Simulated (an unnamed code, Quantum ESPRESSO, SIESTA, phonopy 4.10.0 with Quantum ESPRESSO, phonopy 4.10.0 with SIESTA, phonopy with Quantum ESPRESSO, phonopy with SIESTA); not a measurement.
## InH (Pm-3m): converging finite-displacement phonons

Aim: how the phonons of InH (Pm-3m) from displaced cells move with one setting.

Main program and level: Quantum ESPRESSO 7.5; DFT LDA, plane waves, GBRV ultrasoft pseudopotentials (first level).

The structure was built from a prototype and need not be the compound's stable phase.

### Step 1. The starting structure

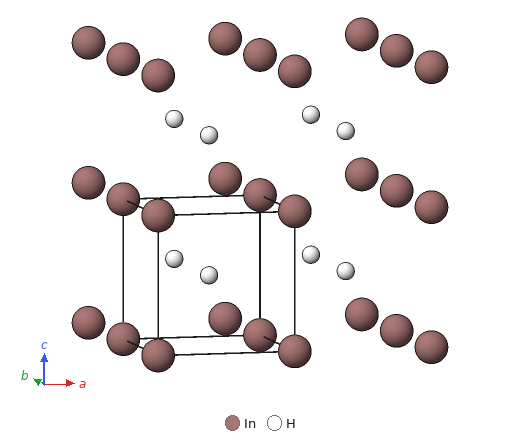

The starting structure, seen slightly off an axis (indium brown, hydrogen white). 2×2×2 cells are drawn. Some periodic images of atoms are drawn too.

Coordinates:

```cif
data_structure
_symmetry_space_group_name_H-M 'P 1'
_symmetry_Int_Tables_number 1
_cell_length_a 3.2424
_cell_length_b 3.2424
_cell_length_c 3.2424
_cell_angle_alpha 90.000
_cell_angle_beta 90.000
_cell_angle_gamma 90.000
_cell_volume 34.09
loop_
_atom_site_label
_atom_site_type_symbol
_atom_site_fract_x
_atom_site_fract_y
_atom_site_fract_z
_atom_site_occupancy
In1 In 0.00000 0.00000 0.00000 1
H2 H 0.50000 0.50000 0.50000 1
```

### Step 2. A first look

A cheap run with smearing and empty bands tells whether the crystal has a gap, which sets the smearing width and the k meshes later on.

This step: DFT LDA, scalar-relativistic, plane waves, PAW; PAW set soft_1 (unnamed code).

Contents of input.yaml:

```yaml
crystal:
  lattice:
    - [3.2424, 0.0, 0.0]
    - [0.0, 3.2424, 0.0]
    - [0.0, 0.0, 3.2424]
  atoms:
    - { symbol: In, position: [0.0, 0.0, 0.0] }
    - { symbol: H, position: [0.5, 0.5, 0.5] }
kpoints:
  mp_grid: { grid: [6, 6, 6] }
hamiltonian:
  xc: lda
  pseudopotentials: { kind: paw, paw: { folder: soft_1 }, xc_functional: pbe }
scf:
  occupations: { method: gaussian, width: 0.1 }
output:
  forces: true
  stress: true
  eigenvalues: true
```

Launch:

```console
> dft run input.yaml --threads 2 --pin off --max-ram 5120MiB --backend cpu --events-out ev --progress --plain --runs-dir out
```

Numbers of over 12 decimals in the logs are rounded to 6 here.

The program printed:

```text
Engine: dft, aarch64-unknown-linux-gnu
Pseudopotentials: kind: paw
Pseudopotential: In, paw, valence charge 13, recommended cutoff 420 eV (normal), soft_1/In.paw
Pseudopotential: H, paw, valence charge 1, recommended cutoff 420 eV (normal), soft_1/H.paw
Functional definition: SPW92
  exchange = slater_x
  correlation = pw_c
Crystal: 2 atoms, lattice volume = 34.088 Å³
Basis set: ecut = 420 eV, 691 PW (Γ)
Bands: 11, of which v1, the nominal top of the filled ones, is band 7 counted from 1 (6 counted from 0)
Symmetry: 48 space group operations
Space group: Pm-3m (ITA 221), of the structure as read, at distance tolerance 3.2e-5 Å
k-points: 20 of 216
Non-local potential: In, projectors of the file, l = 0: 2, l = 1: 2, l = 2: 2, l = 3: 1
Non-local potential: H, projectors of the file, l = 0: 2, l = 1: 1
PAW form: soft (Blöchl's): semilocal exchange-correlation on the pseudo side does not see the compensation charge
[...]
E_ewald      = -1117.346821
  E_core_change = 0.284535  (= ΣΔE_core)
  E_smearing   = -0.005611  (= −TS)
  E_closure    = 0.000000  (closes the sum)
  Σ components = -5471.716758   (vs F -5471.716758, Δ=0.00e0)
--- Forces (eV/Å), atoms counted from 1 ---
  atom   1  In    -0.00000000    -0.00000000    -0.00000000
  atom   2  H      0.00000000    -0.00000000     0.00000000
  max |Σ_I F_I| component: 2.63e-31 eV/Å
--- Stress (GPa, compression-positive) ---
       -6.366443      -0.000000       0.000000
       -0.000000      -6.366443       0.000000
        0.000000       0.000000      -6.366443
  P = ⅓ Tr σ = -6.3664 GPa (-63.664 kbar)
--- Band table (eV; the first three rows and the last of 20) ---
  k-point 0: bands = [... 3 lower, -7.0742, -7.0742, -1.9509, 9.2289, 12.9041, 12.9041, 12.9041, 16.3472]
  k-point 1: bands = [... 3 lower, -7.1058, -7.0714, -1.5353, 7.7617, 11.9070, 13.3573, 13.3573, 16.6356]
  k-point 2: bands = [... 3 lower, -7.1682, -7.0660, -0.2729, 4.6942, 11.8011, 14.5768, 14.5768, 17.5148]
  k-point 19: bands = [... 3 lower, -6.9387, -6.9387, 6.1352, 7.9860, 8.7560, 8.7560, 8.7560, 12.9029]
[key lines of the parts left out:]
SCF converged after 7 iterations
Free energy (F): -5471.716758 eV
Fermi energy:    7.325928 eV
```

It took 0.48 s on 2 threads of Arm Neoverse V1, shared host; peak memory 0.25 GiB.

Worked out from the results:

| Item | Value |
| --- | --- |
| pressure | -6.366 GPa |
| volume per atom | 17.04 Å³ |
| gap on the k-mesh | 0 eV |

No gap opens on this mesh, so smearing is kept; the start stands at -6.4 GPa.

### Step 3. The level's own cell, Quantum ESPRESSO LDA

A level has its own equilibrium cell, which is sought here; levels that aren't relaxed below take the first one's cell. Plane waves with GBRV ultrasoft potentials: the basis doesn't move with the atoms and converges with the cutoff.

This step: DFT LDA, plane waves, GBRV ultrasoft pseudopotentials (Quantum ESPRESSO 7.5).

Contents of relax.py:

```python
import os
import numpy as np
from ase.io import read, write
from ase.calculators.espresso import Espresso, EspressoProfile
from ase.constraints import FixSymmetry
from ase.optimize import BFGS
from ase.filters import FrechetCellFilter

def calculator(label):
    return Espresso(profile=EspressoProfile(command='mpirun -n 2 pw.x -nk 2', pseudo_dir=os.path.abspath('pseudo')), directory=label,
                    pseudopotentials={'In': 'In.upf', 'H': 'H.upf'}, kpts=(14, 14, 14),
                    input_data=dict(ecutwfc=54.0, ecutrho=324.0, occupations='smearing', smearing='fd', degauss=0.00735, conv_thr=1e-10,
                                    mixing_beta=0.7, electron_maxstep=200, tprnfor=True, tstress=True))

atoms = read('POSCAR')
atoms.set_constraint(FixSymmetry(atoms, symprec=1e-3))
atoms.calc = calculator('relax')
opt = BFGS(FrechetCellFilter(atoms), trajectory='relax.traj')
if not opt.run(fmax=0.002, steps=80):
    raise RuntimeError('relaxation not converged')
print('cell', atoms.cell.cellpar().round(4), 'volume per atom', round(atoms.get_volume() / len(atoms), 4))
```

Contents of POSCAR:

```
In H 
 1.0000000000000000
     3.2423999999999999    0.0000000000000000    0.0000000000000000
     0.0000000000000000    3.2423999999999999    0.0000000000000000
     0.0000000000000000    0.0000000000000000    3.2423999999999999
 In  H  
   1   1
Direct
  0.0000000000000000  0.0000000000000000  0.0000000000000000
  0.5000000000000000  0.5000000000000000  0.5000000000000000
```

Launch:

```console
> python relax.py
```

The program printed:

```text
[clock times left out]
Step          Energy          fmax
BFGS:    0    -1825.620083        0.601908
BFGS:    1    -1825.635134        0.570296
BFGS:    2    -1825.717737        0.316955
BFGS:    3    -1825.736894        0.078790
BFGS:    4    -1825.738197        0.008021
BFGS:    5    -1825.738100        0.000170
cell [ 3.0527  3.0527  3.0527 90.     90.     90.    ] volume per atom 14.2237
```

The steps of the relaxation:

| step | energy less that of the first step (eV) | volume (Å³) |
| --- | --- | --- |
| 1 | 0.0000 | 34.09 |
| 2 | -0.0151 | 33.65 |
| 3 | -0.0977 | 26.67 |
| 4 | -0.1168 | 28.98 |
| 5 | -0.1181 | 28.50 |
| 6 | -0.1180 | 28.45 |

| conventional cell, symmetrised | before | after | change |
| --- | --- | --- | --- |
| a (Å) | 3.242 | 3.053 | -5.9 % |
| b (Å) | 3.242 | 3.053 | -5.9 % |
| c (Å) | 3.242 | 3.053 | -5.9 % |
| volume (Å³/atom) | 17.04 | 14.22 | -16.5 % |

The relaxed structure:

```
CELL_PARAMETERS angstrom
3.05268 0.00000 0.00000
0.00000 3.05268 0.00000
0.00000 0.00000 3.05268
ATOMIC_POSITIONS crystal
In 0.00000 0.00000 0.00000
H 0.50000 0.50000 0.50000
```

Worked out from the results:

```
volume per atom : 14.22 Å³
```

The cutoff is raised for this step, since the stress converges more slowly than the forces and a low one would shrink the cell.

### Step 4. Displaced cells, Quantum ESPRESSO LDA (own cell)

At the zone centre all cells move alike, so single atoms of the unit cell are moved, by 0.02 Å along the few directions that symmetry leaves unlike. A plane-wave run of another program serves as the yardstick of the series.

Contents of forces.py:

```python
import os
import numpy as np
from ase.io import read, write
from ase.calculators.espresso import Espresso, EspressoProfile
from glob import glob

def calculator(label):
    return Espresso(profile=EspressoProfile(command='mpirun -n 2 pw.x -nk 2', pseudo_dir=os.path.abspath('pseudo')), directory=label,
                    pseudopotentials={'In': 'In.upf', 'H': 'H.upf'}, kpts=(14, 14, 14),
                    input_data=dict(ecutwfc=40.0, ecutrho=240.0, occupations='smearing', smearing='fd', degauss=0.00735, conv_thr=1e-10,
                                    mixing_beta=0.7, electron_maxstep=200, tprnfor=True, tstress=False))

forces = []
for name in sorted(glob('POSCAR-*')):
    atoms = read(name, format='vasp')
    atoms.calc = calculator(name.replace('POSCAR', 'disp'))
    forces.append(atoms.get_forces())
    print(name, 'energy', round(atoms.get_potential_energy(), 6), 'eV  largest force', round(float(abs(forces[-1]).max()), 5), 'eV/A', flush=True)
np.save('forces.npy', np.array(forces))
```

Contents of POSCAR:

```
In H 
 1.0000000000000000
     3.0526773000000000    0.0000000000000000    0.0000000000000000
     0.0000000000000000    3.0526773000000000    0.0000000000000000
     0.0000000000000000    0.0000000000000000    3.0526773000000000
 In  H  
   1   1
Direct
  0.0000000000000000  0.0000000000000000  0.0000000000000000
  0.5000000000000000  0.5000000000000000  0.5000000000000000
```

Contents of displace.py:

```python
import phonopy
from phonopy.interface.calculator import read_crystal_structure, write_supercells_with_displacements

cell, info = read_crystal_structure('POSCAR', interface_mode='vasp')
ph = phonopy.Phonopy(cell, supercell_matrix=[1, 1, 1], primitive_matrix='P')
ph.generate_displacements(distance=0.02)
write_supercells_with_displacements('vasp', ph.supercell, ph.supercells_with_displacements)
ph.save('phonopy_disp.yaml')
print(len(ph.supercells_with_displacements), 'displaced supercells of', len(ph.supercell), 'atoms')
```

Launch:

```console
> python displace.py
> python forces.py
```

The program printed:

```text
POSCAR-001 energy -1825.687511 eV  largest force 0.01577 eV/A
POSCAR-002 energy -1825.687544 eV  largest force 0.01578 eV/A
```

The largest force component is 0.016 eV/Å. The forces are taken at 40 Ry, well under the cutoff of the relaxation, so they carry a larger basis error.

### Step 5. From forces to phonons, Quantum ESPRESSO LDA (own cell)

Forces over shifts give the constants, symmetry fills in the rest, and the drift of the forces is removed so that the acoustic modes vanish at Γ.

Contents of phonons.py:

```python
import numpy as np
import phonopy

ph = phonopy.load('phonopy_disp.yaml', produce_fc=False, is_nac=False)
f = np.load('forces.npy')
ph.forces = f - f.mean(axis=1, keepdims=True)
ph.produce_force_constants()
ph.symmetrize_force_constants()
ph.run_qpoints([[0, 0, 0]])
print('THz', np.round(ph.qpoints.frequencies[0], 3))
ph.set_irreps([0, 0, 0], degeneracy_tolerance=0.05)
ph.show_irreps()
```

Launch:

```console
> python phonons.py
```

The program printed:

```text
THz [-13.891 -13.891 -13.891  -0.      0.      0.   ]

-------------------------------
  Irreducible representations
-------------------------------
q-point: [0. 0. 0.]
Point group: m-3m
Point group at q-point: m-3m

Original rotation matrices:

     1         2         3         4         5         6
 --------  --------  --------  --------  --------  --------
  1  0  0  -1  0  0   0 -1  0   0  1  0  -1  0  0   1  0  0
  0  1  0   0 -1  0   1  0  0  -1  0  0   0 -1  0   0  1  0
  0  0  1   0  0 -1   0  0  1   0  0 -1   0  0  1   0  0 -1

     7         8         9        10        11        12
 --------  --------  --------  --------  --------  --------
  0  1  0   0 -1  0   1  0  0  -1  0  0   0 -1  0   0  1  0
 -1  0  0   1  0  0   0 -1  0   0  1  0  -1  0  0   1  0  0
  0  0  1   0  0 -1   0  0 -1   0  0  1   0  0 -1   0  0  1

    13        14        15        16        17        18
 --------  --------  --------  --------  --------  --------
 -1  0  0   1  0  0   0  1  0   0 -1  0   0  0  1   0  0 -1
  0  1  0   0 -1  0   1  0  0  -1  0  0   1  0  0  -1  0  0
  0  0 -1   0  0  1   0  0 -1   0  0  1   0  1  0   0 -1  0

    19        20        21        22        23        24
 --------  --------  --------  --------  --------  --------
  0  0  1   0  0 -1   0  0  1   0  0 -1   0  0  1   0  0 -1
  0 -1  0   0  1  0  -1  0  0   1  0  0   0  1  0   0 -1  0
  1  0  0  -1  0  0   0 -1  0   0  1  0  -1  0  0   1  0  0

    25        26        27        28        29        30
 --------  --------  --------  --------  --------  --------
  0  0 -1   0  0  1   0  0 -1   0  0  1   0  0 -1   0  0  1
  1  0  0  -1  0  0   0 -1  0   0  1  0  -1  0  0   1  0  0
  0 -1  0   0  1  0  -1  0  0   1  0  0   0  1  0   0 -1  0

    31        32        33        34        35        36
 --------  --------  --------  --------  --------  --------
  0  0 -1   0  0  1   0  1  0   0 -1  0   1  0  0  -1  0  0
[...]
37        38        39        40        41        42
 --------  --------  --------  --------  --------  --------
[...]
43        44        45        46        47        48
 --------  --------  --------  --------  --------  --------
[...]
Transformation matrix:

 1.000  0.000  0.000
 0.000  1.000  0.000
 0.000  0.000  1.000

Rotation matrices after transformation matrix:

     E         i        C4        S4       C4^2       sgh
 --------  --------  --------  --------  --------  --------
[...]
C4        S4       C4^2       sgh       C2        sgd
 --------  --------  --------  --------  --------  --------
[...]
C4^2       sgh       C2        sgd       C3        S6
 --------  --------  --------  --------  --------  --------
[...]
C2        sgd       C3        S6        C4        S4
 --------  --------  --------  --------  --------  --------
[...]
C3        S6        C2        sgd       C3        S6
 --------  --------  --------  --------  --------  --------
[...]
C4        S4        C3        S6        C4        S4
 --------  --------  --------  --------  --------  --------
[...]
0  1  0   0 -1  0   0  0  1   0  0 -1   0  0  1   0  0 -1
  1  0  0  -1  0  0   1  0  0  -1  0  0   0 -1  0   0  1  0

    C3        S6        C2        sgd       C3        S6
 --------  --------  --------  --------  --------  --------
  0 -1  0   0  1  0  -1  0  0   1  0  0   0 -1  0   0  1  0
  0  0  1   0  0 -1   0  0  1   0  0 -1   0  0 -1   0  0  1
 -1  0  0   1  0  0   0  1  0   0 -1  0   1  0  0  -1  0  0

    C2        sgd       C3        S6        C4        S4
 --------  --------  --------  --------  --------  --------
 -1  0  0   1  0  0   0  1  0   0 -1  0   1  0  0  -1  0  0
  0  0 -1   0  0  1   0  0 -1   0  0  1   0  0 -1   0  0  1
  0 -1  0   0  1  0  -1  0  0   1  0  0   0  1  0   0 -1  0

Character table:

  1 ( -13.891): T1u
    ( 3,   0.0) ( 3, 180.0) ( 1,   0.0) ( 1, 180.0) ( 1, 180.0) ( 1,   0.0)
    ( 1,   0.0) ( 1, 180.0) ( 1, 180.0) ( 1,   0.0) ( 1, 180.0) ( 1,   0.0)
    ( 1, 180.0) ( 1,   0.0) ( 1, 180.0) ( 1,   0.0) ( 0,   0.0) ( 0,   0.0)
    ( 1, 180.0) ( 1,   0.0) ( 0,   0.0) ( 0,   0.0) ( 1,   0.0) ( 1, 180.0)
    ( 0,   0.0) ( 0,   0.0) ( 1, 180.0) ( 1,   0.0) ( 0,   0.0) ( 0,   0.0)
    ( 1,   0.0) ( 1, 180.0) ( 0,   0.0) ( 0,   0.0) ( 1,   0.0) ( 1, 180.0)
    ( 0,   0.0) ( 0,   0.0) ( 1, 180.0) ( 1,   0.0) ( 0,   0.0) ( 0,   0.0)
    ( 1, 180.0) ( 1,   0.0) ( 0,   0.0) ( 0,   0.0) ( 1,   0.0) ( 1, 180.0)

  4 (  -0.000): T1u
    ( 3,   0.0) ( 3, 180.0) ( 1,   0.0) ( 1, 180.0) ( 1, 180.0) ( 1,   0.0)
    ( 1,   0.0) ( 1, 180.0) ( 1, 180.0) ( 1,   0.0) ( 1, 180.0) ( 1,   0.0)
    ( 1, 180.0) ( 1,   0.0) ( 1, 180.0) ( 1,   0.0) ( 0,   0.0) ( 0,   0.0)
    ( 1, 180.0) ( 1,   0.0) ( 0,   0.0) ( 0,   0.0) ( 1,   0.0) ( 1, 180.0)
    ( 0,   0.0) ( 0,   0.0) ( 1, 180.0) ( 1,   0.0) ( 0,   0.0) ( 0,   0.0)
    ( 1,   0.0) ( 1, 180.0) ( 0,   0.0) ( 0,   0.0) ( 1,   0.0) ( 1, 180.0)
    ( 0,   0.0) ( 0,   0.0) ( 1, 180.0) ( 1,   0.0) ( 0,   0.0) ( 0,   0.0)
    ( 1, 180.0) ( 1,   0.0) ( 0,   0.0) ( 0,   0.0) ( 1,   0.0) ( 1, 180.0)
```

Numbers from this step:

| Quantity | Value |
| --- | --- |
| highest optical zone-centre mode (no LO-TO term) | -463.4 cm⁻¹ |
| lowest optical zone-centre mode | -463.4 cm⁻¹ |

No LO-TO term; unit eigenvectors of the mass-weighted matrix. Modes at Γ, with each element's share of the kinetic energy (negative means imaginary):

| mode | frequency (cm⁻¹) | symmetry | In % | H % |
| --- | --- | --- | --- | --- |
| 1 | -463.4 | T1u | 1 | 99 |
| 2 | -463.4 | T1u | 1 | 99 |
| 3 | -463.4 | T1u | 1 | 99 |
| 4 | 0.0 | T1u | 99 | 1 |
| 5 | 0.0 | T1u | 99 | 1 |
| 6 | 0.0 | T1u | 99 | 1 |

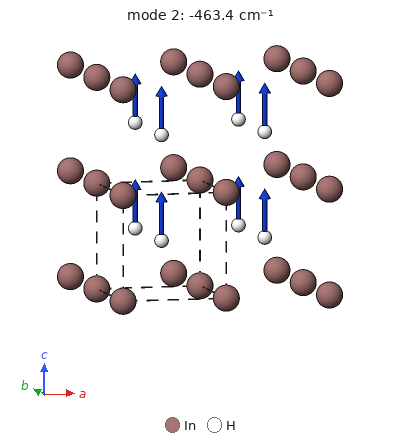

Displacement patterns of mode 2 at Γ; arrows are exaggerated. 2×2×2 cells are drawn. Some periodic images of atoms are drawn too.

The lowest optical mode at Γ is imaginary, 463i cm⁻¹.

### Step 6. Forces on displaced atoms, basis TZP

Each added shell lets the density follow the moving atom better, at a higher cost. Strictly confined atomic orbitals (TZP) keep the basis small; forces then carry an error of the basis and a ripple from the real-space grid.

This step: DFT LDA, numerical atomic orbitals (TZP), PseudoDojo norm-conserving pseudopotentials converted to PSML (SIESTA 5.4.2).

Contents of forces.py:

```python
import os
import numpy as np
from ase.io import read, write
from ase.units import Rydberg
from ase.calculators.siesta import Siesta
from ase.calculators.siesta.parameters import Species
from glob import glob

def calculator(label):
    return Siesta(label='siesta', directory=label, command='mpirun -n 2 siesta < PREFIX.fdf > PREFIX.out', xc='PW92', basis_set='TZP',
                  energy_shift=0.02 * Rydberg, mesh_cutoff=800 * Rydberg, spin='non-polarized', pseudo_path=os.path.abspath('pseudo'), symlink_pseudos=True,
                  species=[Species(symbol=e, basis_set='TZP', pseudopotential=e + '.psml') for e in ['In', 'H']],
                  fdf_arguments={'kgrid.MonkhorstPack': ['14 0 0 0.0', '0 14 0 0.0', '0 0 14 0.0'], 'SCF.DM.Tolerance': 1e-6, 'MaxSCFIterations': 200, 'SCF.MustConverge': True,
                                 'ElectronicTemperature': '0.1 eV', 'SCF.Mixer.Weight': 0.2, 'SCF.Mixer.History': 8, 'Diag.ParallelOverK': True,
                                 'Grid.CellSampling': ['0.5 0.5 0.0', '0.5 0.0 0.5', '0.0 0.5 0.5']})

forces = []
for name in sorted(glob('POSCAR-*')):
    atoms = read(name, format='vasp')
    atoms.calc = calculator(name.replace('POSCAR', 'disp'))
    forces.append(atoms.get_forces())
    print(name, 'energy', round(atoms.get_potential_energy(), 6), 'eV  largest force', round(float(abs(forces[-1]).max()), 5), 'eV/A', flush=True)
np.save('forces.npy', np.array(forces))
```

POSCAR is that of step 4.

displace.py is that of step 4.

Launch:

```console
> python displace.py
> python forces.py
```

The program printed:

```text
POSCAR-001 energy -1815.848759 eV  largest force 0.01971 eV/A
POSCAR-002 energy -1815.848755 eV  largest force 0.0197 eV/A
```

The largest force component is 0.020 eV/Å.

### Step 7. From forces to phonons, basis TZP

phonons.py is that of step 5.

Launch:

```console
> python phonons.py
```

The program printed:

```text
THz [-15.454 -15.454 -15.454  -0.      0.      0.   ]

-------------------------------
  Irreducible representations
-------------------------------
q-point: [0. 0. 0.]
Point group: m-3m
Point group at q-point: m-3m

Original rotation matrices:

     1         2         3         4         5         6
 --------  --------  --------  --------  --------  --------
  1  0  0  -1  0  0   0 -1  0   0  1  0  -1  0  0   1  0  0
  0  1  0   0 -1  0   1  0  0  -1  0  0   0 -1  0   0  1  0
  0  0  1   0  0 -1   0  0  1   0  0 -1   0  0  1   0  0 -1

     7         8         9        10        11        12
 --------  --------  --------  --------  --------  --------
[...]
13        14        15        16        17        18
 --------  --------  --------  --------  --------  --------
[...]
37        38        39        40        41        42
[...]
43        44        45        46        47        48
[...]
Transformation matrix:

 1.000  0.000  0.000
 0.000  1.000  0.000
 0.000  0.000  1.000

[...]
C4        S4       C4^2       sgh       C2        sgd
[...]
C4^2       sgh       C2        sgd       C3        S6
[...]
C2        sgd       C3        S6        C4        S4
[...]
C3        S6        C2        sgd       C3        S6
[...]
C4        S4        C3        S6        C4        S4
[...]
C3        S6        C2        sgd       C3        S6
 --------  --------  --------  --------  --------  --------
[...]
C2        sgd       C3        S6        C4        S4
 --------  --------  --------  --------  --------  --------
[...]
0  0 -1   0  0  1   0  0 -1   0  0  1   0  0 -1   0  0  1
  0 -1  0   0  1  0  -1  0  0   1  0  0   0  1  0   0 -1  0

Character table:

  1 ( -15.454): T1u
    ( 3,   0.0) ( 3, 180.0) ( 1,   0.0) ( 1, 180.0) ( 1, 180.0) ( 1,   0.0)
    ( 1,   0.0) ( 1, 180.0) ( 1, 180.0) ( 1,   0.0) ( 1, 180.0) ( 1,   0.0)
    ( 1, 180.0) ( 1,   0.0) ( 1, 180.0) ( 1,   0.0) ( 0,   0.0) ( 0,   0.0)
[...]
4 (  -0.000): T1u
[...]
( 0,   0.0) ( 0,   0.0) ( 1, 180.0) ( 1,   0.0) ( 0,   0.0) ( 0,   0.0)
    ( 1, 180.0) ( 1,   0.0) ( 0,   0.0) ( 0,   0.0) ( 1,   0.0) ( 1, 180.0)
```

The highest optical mode goes from 463i cm⁻¹ in the first run to 516i cm⁻¹ in the same cell.

(Part 1 of 3 ends here.)

[Host names and launcher messages were left out of these logs when they were recorded.]

[Logs are printed without paths, hosts, clocks, repeated set-up lines and the standing remarks that a program may print on its own settings, such as how far it seeks lower states.]

[Hosts, paths, dates, database ids (printed as entryN), source tags and the programs' standing remarks are cut or masked in the printed files.]
